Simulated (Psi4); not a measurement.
## Energy and gradient calculation of CH5FOSn

The run: energy and gradient calculation of CH5FOSn, SMILES FC[O][SnH3]. Method and program: HF/def2-TZVP, RHF, core potentials def2 (Psi4 1.11).

The geometry comes from this level: PBE0-D4/def2-TZVP.

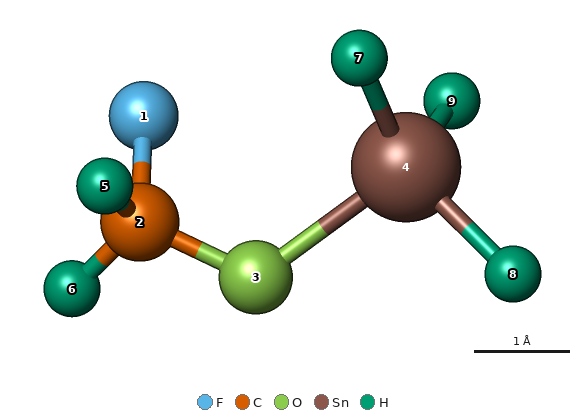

*The structure (ball-and-stick view, seen at a tilt; atoms are numbered from 1 in the order of the input). Sticks mark near contacts.*

### Input (job.inp)
```
memory 1600 mb

molecule geom {
  0 1
  F     -0.596800     1.754200     0.031500
  C     -1.291500     0.566100     0.277800
  O     -0.736000    -0.463400    -0.405000
  Sn     1.239300    -0.701500    -0.319700
  H     -1.258800     0.434000     1.369300
  H     -2.319100     0.724600    -0.066100
  H      1.690100    -0.390300     1.294800
  H      1.407800    -2.333100    -0.765300
  H      1.953500     0.363100    -1.434400
  symmetry c1
}

set basis def2-TZVP
set scf_type df

result, w = gradient("hf", return_wfn=True)
```

Run as:
```bash
psi4 -n 1 job.inp job.out
```

### The program's output
```
Psi4 1.11 release

gradient() will perform analytic gradient computation.

   => Loading Basis Set <=

    Name: DEF2-TZVP
    Role: ORBITAL
    Keyword: BASIS

    !!!  WARNING: ECP capability is in beta. Please check occupations closely.  !!!

         ---------------------------------------------------------
                                   SCF
                              RHF Reference
                        1 Threads,   1525 MiB Core
         ---------------------------------------------------------

  ==> Geometry <==

    Molecular point group: c1
    Full point group: C1

    Geometry (in Angstrom), charge = 0, multiplicity = 1:

       Center              X                  Y                   Z               Mass
    ------------   -----------------  -----------------  -----------------  -----------------
         F           -1.245135446146     2.060213616522     0.266922058030    18.998403162730
         C           -1.939835446146     0.872113616522     0.513222058030    12.000000000000
         O           -1.384335446146    -0.157386383478    -0.169577941970    15.994914619570
         SN           0.590964553854    -0.395486383478    -0.084277941970   119.902201630000
         H           -1.907135446146     0.740013616522     1.604722058030     1.007825032230
         H           -2.967435446146     1.030613616522     0.169322058030     1.007825032230
         H            1.041764553854    -0.084286383478     1.530222058030     1.007825032230
         H            0.759464553854    -2.027086383478    -0.529877941970     1.007825032230
         H            1.305164553854     0.669113616522    -1.198977941970     1.007825032230

  Running in c1 symmetry.

  Rotational constants: A =      0.37165  B =      0.06657  C =      0.05958 [cm^-1]
  Rotational constants: A =  11141.87528  B =   1995.83000  C =   1786.29513 [MHz]
  Nuclear repulsion =  215.208411609404635

  Charge       = 0
  Multiplicity = 1
  Electrons    = 50
  Nalpha       = 25
  Nbeta        = 25

  ==> Algorithm <==

  SCF Algorithm Type is DF.
  DIIS enabled.
  MOM disabled.
  Fractional occupation disabled.
  Guess Type is SAD.
  Energy threshold   = 1.00e-08
  Density threshold  = 1.00e-08
  Integral threshold = 1.00e-12

  ==> Primary Basis <==

  Basis Set: DEF2-TZVP
    Blend: DEF2-TZVP
    Number of shells: 69
    Number of basis functions: 173
    Number of Cartesian functions: 197
    Spherical Harmonics?: true
    Max angular momentum: 3

  Core potential: DEF2-TZVP
    Number of shells: 4
    Number of ECP primitives: 18
    Number of ECP core electrons: 28
    Max angular momentum: 3

   => Loading Basis Set <=

    Name: (DEF2-TZVP AUX)
    Role: JKFIT
    Keyword: DF_BASIS_SCF

  ==> Integral Setup <==

  DFHelper Memory: AOs need 0.126 GiB; user supplied 1.118 GiB.
  SCF_SUBTYPE=INCORE selected. In-core MEM_DF algorithm will be used.
  Using in-core AOs.

  ==> MemDFJK: Density-Fitted J/K Matrices <==

    J tasked:                   Yes
    K tasked:                   Yes
    wK tasked:                   No
    Memory [MiB]:              1144
    Algorithm:                 Core
    Schwarz Cutoff:           1E-12
    Mask sparsity (%):       2.5193
    Fitting Condition:        1E-10

   => Auxiliary Basis Set <=

  Basis Set: (DEF2-TZVP AUX)
    Blend: DEF2-UNIVERSAL-JKFIT
    Number of shells: 151
    Number of basis functions: 537
    Number of Cartesian functions: 684
    Spherical Harmonics?: true
    Max angular momentum: 5

  Minimum eigenvalue in the overlap matrix is 1.6009983147E-03.
  Reciprocal condition number of the overlap matrix is 2.2960196765E-04.
    Using symmetric orthogonalization.

  ==> Pre-Iterations <==

  SCF Guess: Superposition of Atomic Densities via on-the-fly atomic UHF (no occupation information).

 WARNING: Atomic UHF is not converging! Try casting from a smaller basis or call Rob at CCMST.
   -------------------------
    Irrep   Nso     Nmo
   -------------------------
     A        173     173
   -------------------------
    Total     173     173
   -------------------------

  ==> Iterations <==

                           Total Energy        Delta E     RMS |[F,P]|

   @DF-RHF iter SAD:  -426.51608072466843   -4.26516e+02   0.00000e+00
   @DF-RHF iter   1:  -428.38034200852269   -1.86426e+00   3.33155e-03 DIIS/ADIIS
   @DF-RHF iter   2:  -428.46489731774255   -8.45553e-02   2.13974e-03 DIIS/ADIIS
   @DF-RHF iter   3:  -428.50764098694049   -4.27437e-02   2.73524e-04 DIIS/ADIIS
   @DF-RHF iter   4:  -428.50870774903120   -1.06676e-03   1.09651e-04 DIIS/ADIIS
   @DF-RHF iter   5:  -428.50887347018380   -1.65721e-04   2.09830e-05 DIIS
   @DF-RHF iter   6:  -428.50888409506933   -1.06249e-05   9.03503e-06 DIIS
   @DF-RHF iter   7:  -428.50888587174495   -1.77668e-06   2.77257e-06 DIIS
   @DF-RHF iter   8:  -428.50888616878075   -2.97036e-07   6.07379e-07 DIIS
   @DF-RHF iter   9:  -428.50888618462920   -1.58485e-08   1.94263e-07 DIIS
   @DF-RHF iter  10:  -428.50888618586328   -1.23407e-09   5.41440e-08 DIIS
   @DF-RHF iter  11:  -428.50888618598810   -1.24828e-10   1.55387e-08 DIIS
   @DF-RHF iter  12:  -428.50888618599816   -1.00613e-11   3.85898e-09 DIIS
  Energy and wave function converged.

  ==> Post-Iterations <==

    Orbital Energies [Eh]
    ---------------------

    Doubly Occupied:

       1A    -26.274753     2A    -20.546886     3A    -11.353660
       4A     -5.881246     5A     -4.072446     6A     -4.070474
       7A     -4.070028     8A     -1.591342     9A     -1.381581
      10A     -1.340729    11A     -1.340130    12A     -1.334719
      13A     -1.334238    14A     -1.305400    15A     -0.908015
      16A     -0.732594    17A     -0.708456    18A     -0.697756
      19A     -0.647154    20A     -0.580574    21A     -0.565365
      22A     -0.500106    23A     -0.470276    24A     -0.456223
      25A     -0.436209

    Virtual:

      26A      0.073515    27A      0.112470    28A      0.124507
      29A      0.134133    30A      0.181884    31A      0.191032
      32A      0.198885    33A      0.221291    34A      0.234190
      35A      0.250555    36A      0.280554    37A      0.299796
      38A      0.312432    39A      0.364565    40A      0.405738
      41A      0.406494    42A      0.423918    43A      0.473415
      44A      0.478606    45A      0.510378    46A      0.520883
      47A      0.545640    48A      0.589652    49A      0.618843
      50A      0.654658    51A      0.666346    52A      0.712336
      53A      0.752497    54A      0.779749    55A      0.785518
      56A      0.820786    57A      0.849283    58A      0.860906
      59A      0.893574    60A      0.918504    61A      0.921650
      62A      0.940050    63A      0.970989    64A      0.993345
      65A      1.027612    66A      1.070357    67A      1.115965
      68A      1.132191    69A      1.142659    70A      1.186612
      71A      1.207254    72A      1.256743    73A      1.316689
      74A      1.328924    75A      1.372267    76A      1.378345
      77A      1.413715    78A      1.434370    79A      1.473957
      80A      1.672817    81A      1.801075    82A      1.848509
      83A      1.866822    84A      1.894088    85A      1.920523
      86A      1.925330    87A      1.957994    88A      1.988458
      89A      2.025347    90A      2.030114    91A      2.054179
      92A      2.093578    93A      2.145414    94A      2.172823
      95A      2.250369    96A      2.278966    97A      2.357251
      98A      2.411409    99A      2.490029   100A      2.514370
     101A      2.521574   102A      2.541241   103A      2.565993
     104A      2.589122   105A      2.611153   106A      2.657642
     107A      2.691809   108A      2.700963   109A      2.720273
     110A      2.735445   111A      2.747109   112A      2.774323
     113A      2.790390   114A      2.883158   115A      2.939668
     116A      3.025419   117A      3.056586   118A      3.068263
     119A      3.130317   120A      3.147970   121A      3.283793
     122A      3.357192   123A      3.372060   124A      3.406834
     125A      3.471069   126A      3.585966   127A      3.611983
     128A      3.682267   129A      3.740389   130A      3.760690
     131A      3.851463   132A      3.878464   133A      3.981696
     134A      4.074726   135A      4.126615   136A      4.186944
     137A      4.316781   138A      4.575126   139A      4.618350
     140A      4.867547   141A      5.493030   142A      5.633268
     143A      5.665148   144A      5.842536   145A      5.895529
     146A      6.300592   147A      6.361630   148A      6.456280
     149A      7.011570   150A      7.082187   151A      7.263598
     152A      7.421306   153A      7.423433   154A      7.445707
     155A      7.513996   156A      7.517482   157A      7.584446
     158A      7.750377   159A      7.793268   160A      7.875591
     161A      9.003351   162A      9.009639   163A      9.378753
     164A      9.423834   165A      9.642311   166A     23.567445
     167A     37.118292   168A     37.527386   169A     37.538059
     170A     37.631447   171A     45.292605   172A     58.900931
     173A    114.127193

    Final Occupation by Irrep:
              A
    DOCC [    25 ]
    NA   [    25 ]
    NB   [    25 ]

  @DF-RHF Final Energy:  -428.50888618599816

   => Energetics <=

    Nuclear Repulsion Energy =            215.2084116094046351
    One-Electron Energy =               -1102.2338760885691045
    Two-Electron Energy =                 458.5165782931663330
    Total Energy =                       -428.5088861859981648

Computation Completed

Properties will be evaluated at   0.000000,   0.000000,   0.000000 [a0]

Properties computed using the SCF density matrix

 Multipole Moments:

 ------------------------------------------------------------------------------------
     Multipole            Electronic (a.u.)      Nuclear  (a.u.)        Total (a.u.)
 ------------------------------------------------------------------------------------

 L = 1.  Multiply by 2.5417464519 to convert [e a0] to [Debye]
 Dipole X            :         43.3040186          -42.8719753            0.4320433
 Dipole Y            :        -27.1934807           26.7267383           -0.4667424
 Dipole Z            :         -6.9489924            7.2684591            0.3194667
 Magnitude           :                                                    0.7117365

 ------------------------------------------------------------------------------------

	total time  =          2 seconds =       0.03 minutes

         ------------------------------------------------------------
                                   SCF GRAD
         ------------------------------------------------------------

  ==> Geometry <==

    Molecular point group: c1
    Full point group: C1

    Geometry (in Angstrom), charge = 0, multiplicity = 1:

       Center              X                  Y                   Z               Mass
    ------------   -----------------  -----------------  -----------------  -----------------
         F           -1.245135446146     2.060213616522     0.266922058030    18.998403162730
         C           -1.939835446146     0.872113616522     0.513222058030    12.000000000000
         O           -1.384335446146    -0.157386383478    -0.169577941970    15.994914619570
         SN           0.590964553854    -0.395486383478    -0.084277941970   119.902201630000
         H           -1.907135446146     0.740013616522     1.604722058030     1.007825032230
         H           -2.967435446146     1.030613616522     0.169322058030     1.007825032230
         H            1.041764553854    -0.084286383478     1.530222058030     1.007825032230
         H            0.759464553854    -2.027086383478    -0.529877941970     1.007825032230
         H            1.305164553854     0.669113616522    -1.198977941970     1.007825032230

  Nuclear repulsion =  215.208411609404635

  ==> Basis Set <==

  Basis Set: DEF2-TZVP
    Blend: DEF2-TZVP
    Number of shells: 69
    Number of basis functions: 173
    Number of Cartesian functions: 197
    Spherical Harmonics?: true
    Max angular momentum: 3

  Core potential: DEF2-TZVP
    Number of shells: 4
    Number of ECP primitives: 18
    Number of ECP core electrons: 28
    Max angular momentum: 3

  ==> DFJKGrad: Density-Fitted SCF Gradients <==

    Gradient:                    1
    J tasked:                  Yes
    K tasked:                  Yes
    wK tasked:                  No
    Integrals threads:           1
    Memory [MiB]:             1144
    Schwarz Cutoff:          1E-12
    Fitting Condition:       1E-10

   => Auxiliary Basis Set <=

  Basis Set: (DEF2-TZVP AUX)
    Blend: DEF2-UNIVERSAL-JKFIT
    Number of shells: 151
    Number of basis functions: 537
    Number of Cartesian functions: 684
    Spherical Harmonics?: true
    Max angular momentum: 5

  -Total Gradient:
     Atom            X                  Y                   Z
    ------   -----------------  -----------------  -----------------
       1        0.006915119239     0.015134183646    -0.002237823999
       2        0.004757480068    -0.003927118646     0.002764225740
       3       -0.008603417862    -0.011494576681    -0.009581056811
       4        0.007194029701     0.000982902521     0.002878184022
       5       -0.000074009702    -0.001055204530     0.010048974175
       6       -0.009250480112    -0.000342036886    -0.003794846977
       7        0.000151651097     0.000280258432     0.000991034196
       8       -0.001014290487    -0.000314906343    -0.000354304720
       9       -0.000076081943     0.000736498485    -0.000714385626

	total time  =          2 seconds =       0.03 minutes

    Psi4 run time: 0:00:04.25
```

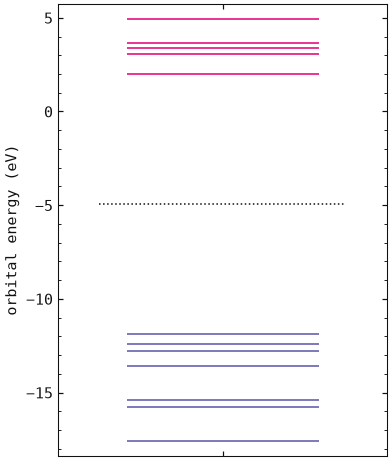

*Orbital energies near the frontier; the dotted line parts filled from empty levels, and levels within 0.02 eV of each other stand side by side.*

Highest filled −11.87 eV, lowest empty 2.00 eV, 13.87 eV apart.

### Summary

- outcome: converged
- total energy: −428.508886 hartree
- basis functions: 173
- largest force: 0.888 eV/Å
- HOMO: −11.87 eV
- LUMO: 2.00 eV
- dipole moment: 1.81 D
- hardware: 1 thread of AMD EPYC (Zen 5), 16 GiB of memory available, shared host
- wall time: 4.8 s
- peak memory: 0.38 GiB
